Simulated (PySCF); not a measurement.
Run report: C₆H₁₀FSi (charge +1), excited-state calculation

C₆H₁₀FSi, charge +1, SMILES CC#CC[Si+](C)CF, computed with TDDFT PBE0/MINI, vertical, gas phase, core orbitals frozen in the response (PySCF 2.14.0).

The geometry comes from this level: GFN2-xTB. It belongs to a series of runs on one base structure; here: PBE0/MINI; 25 states; aux def2-universal-jkfit.

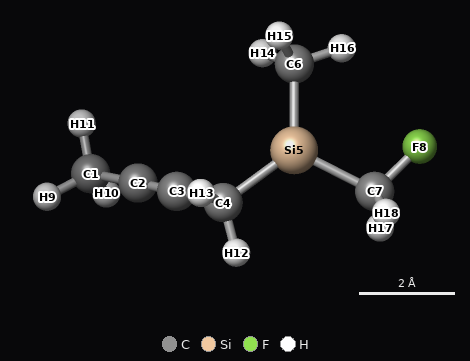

*The structure as given in the input (ball-and-stick view, seen at a tilt; atoms are numbered from 1 in the order of the input).*

## The input
```
{"job": {"kind": "uv", "xc": "PBE0", "basis": "MINI", "nstates": 25, "ntriplets": 0, "tda": false, "scf": {"aux": "def2-universal-jkfit"}}, "charge": 1, "multiplicity": 1}
C      3.389614     1.461736    -0.749035
C      2.171895     0.762451    -1.064189
C      1.162668     0.180199    -1.348932
C     -0.053162    -0.539290    -1.717823
Si    -1.282874    -0.486483    -0.279542
C     -1.775401     1.008255     0.740677
C     -2.035298    -2.169688     0.251561
F     -2.878261    -1.933138     1.306562
H      3.983816     1.590947    -1.652035
H      3.969999     0.896959    -0.021391
H      3.157480     2.442914    -0.337807
H      0.209747    -1.572254    -1.984678
H     -0.467277    -0.072139    -2.618589
H     -0.899984     1.553793     1.098705
H     -2.374957     1.713320     0.160827
H     -2.369081     0.707227     1.609671
H     -1.284795    -2.890246     0.598020
H     -2.632888    -2.648245    -0.533178
```

The first line tells a small driver script what to run in PySCF; the rest is the geometry in Å.

Launch command:
```bash
OMP_NUM_THREADS=1 python <driver script> task.json out
```

## What the program printed
```
final grid: 144504 points
cycle   1  E = -618.8494259062  dE =  1.272e+00  |g| = 4.055e-01  |ddm| = 6.293e+00
cycle   2  E = -618.8345178116  dE =  1.491e-02  |g| = 5.029e-01  |ddm| = 1.941e+00
cycle   3  E = -618.9243835593  dE = -8.987e-02  |g| = 9.376e-02  |ddm| = 1.074e+00
cycle   4  E = -618.9260672010  dE = -1.684e-03  |g| = 6.073e-02  |ddm| = 2.025e-01
cycle   5  E = -618.9271578668  dE = -1.091e-03  |g| = 9.416e-03  |ddm| = 8.818e-02
cycle   6  E = -618.9271940239  dE = -3.616e-05  |g| = 1.409e-03  |ddm| = 2.091e-02
cycle   7  E = -618.9271949119  dE = -8.879e-07  |g| = 3.691e-04  |ddm| = 3.650e-03
cycle   8  E = -618.9271950127  dE = -1.008e-07  |g| = 1.328e-04  |ddm| = 1.604e-03
cycle   9  E = -618.9271950233  dE = -1.056e-08  |g| = 2.906e-05  |ddm| = 4.917e-04
cycle  10  E = -618.9271950239  dE = -6.137e-10  |g| = 9.230e-06  |ddm| = 1.320e-04
converged SCF energy = -618.9271950239

Static polarisability (au): isotropic 70.124, principal 45.600 59.286 105.487

Singlet excitations
state   eV       nm        f      main configurations
  1   2.5918    478.4   0.01599   H->L 0.85, H-1->L 0.12
  2   2.6768    463.2   0.01488   H-1->L 0.87, H->L 0.11
  3   3.4711    357.2   0.02586   H-2->L 0.97
  4   3.5534    348.9   0.00923   H-3->L 0.99
  5   6.0630    204.5   0.00353   H-6->L 0.56, H-4->L 0.41
  6   6.3318    195.8   0.00192   H-1->L+1 0.82, H->L+1 0.11
  7   6.5388    189.6   0.15102   H->L+1 0.80, H-1->L+1 0.10
  8   6.5967    187.9   0.00566   H-7->L 0.76, H-5->L 0.12
  9   6.7298    184.2   0.00532   H-5->L 0.86, H-7->L 0.11
 10   6.7996    182.3   0.00095   H-4->L 0.52, H-6->L 0.36, H-7->L 0.11
 11   7.2576    170.8   0.00349   H-3->L+1 0.90
 12   7.3487    168.7   0.00847   H-9->L 0.64, H-10->L 0.20, H-8->L 0.11
 13   7.4314    166.8   0.03634   H-8->L 0.76
 14   7.4752    165.9   0.00090   H->L+3 0.45, H->L+2 0.23, H->L+4 0.08
 15   7.6104    162.9   0.09743   H-2->L+1 0.71
 16   7.8801    157.3   0.00727   H->L+3 0.23, H-1->L+2 0.17, H-11->L 0.11
 17   7.9038    156.9   0.00775   H-10->L 0.53, H-9->L 0.18, H-11->L 0.10
 18   7.9434    156.1   0.01495   H-1->L+3 0.39, H-1->L+2 0.17, H-11->L 0.10
 19   7.9888    155.2   0.03975   H-11->L 0.57, H-12->L 0.12, H-10->L 0.10
 20   8.0604    153.8   0.00279   H-12->L 0.85, H-11->L 0.09
 21   8.7006    142.5   0.06049   H->L+4 0.30, H->L+2 0.24, H-13->L 0.17
 22   8.9063    139.2   0.02607   H-13->L 0.70
 23   8.9786    138.1   0.01573   H-1->L+4 0.53, H-1->L+2 0.23, H-3->L+2 0.11
 24   9.0027    137.7   0.00469   H-3->L+2 0.48, H-3->L+3 0.11, H-1->L+4 0.11
 25   9.1253    135.9   0.06921   H-2->L+2 0.31, H->L+4 0.29, H-2->L+3 0.09
```

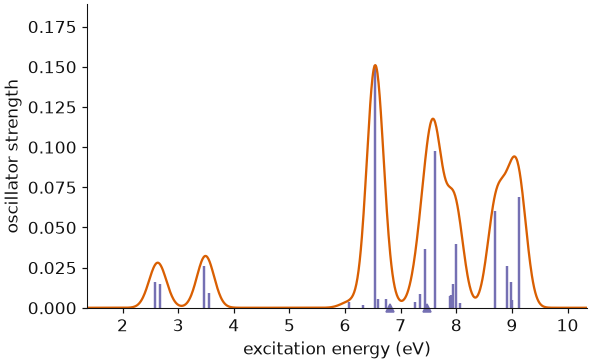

*Computed excitations as sticks (degenerate states added up, dark ones marked on the axis), with a Gaussian envelope of 0.35 eV full width at half maximum, scaled to the tallest.*

Of the 25 states the lowest lies at 2.59 eV (f = 0.016); the strongest line is at 6.54 eV, or 190 nm (f = 0.151).

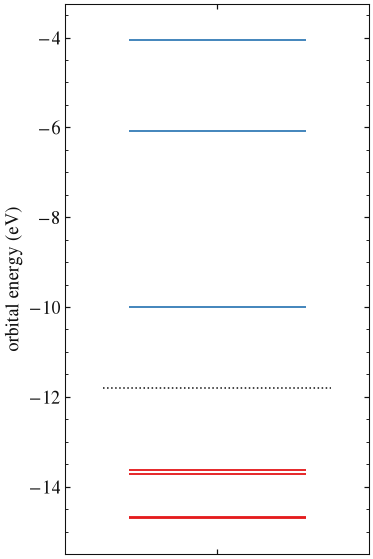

*Orbital energies near the frontier; the dotted line parts filled from empty levels, and levels within 0.02 eV of each other stand side by side.*

Highest filled −13.62 eV, lowest empty −10.00 eV, 3.62 eV apart.

## Key numbers

```csv
quantity,value
outcome,converged
total energy,−618.927195 hartree
HOMO,−13.62 eV
LUMO,−10.00 eV
mean polarisability,70.12 a.u.
lowest excitation,2.59 eV
hardware,"1 CPU thread, shared host"
wall time,24 s
peak memory,0.95 GiB
```

## Notes

Settings chosen away from the usual ones: PBE0/MINI; 25 states; aux def2-universal-jkfit.
